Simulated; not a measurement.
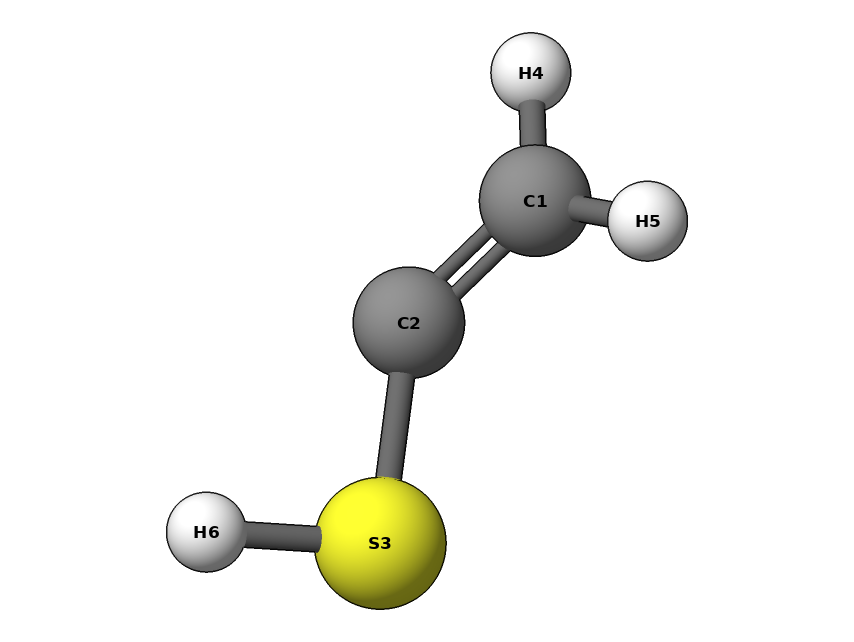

The questions are on Mulliken charges. The species is neutral and a spin doublet. Computed geometry: PBE0-D4/def2-TZVP optimisation. No frequency run is at hand to confirm it as a minimum. Level of theory: UKS PBE0-D4/def2-TZVP.

List the Mulliken charges.

```csv
atom,value (e)
C1,−0.30
C2,−0.07
S3,−0.09
H4,0.15
H5,0.14
H6,0.17
```

Mulliken values depend strongly on the basis set and can even reverse the polarity of a bond.

Run time: the PBE0-D4/def2-TZVP relaxation behind this (6 atoms in its input) took 19 s of wall time on 2 threads of Arm Neoverse V2. The host was shared, so the time is rough. The program was a development build.
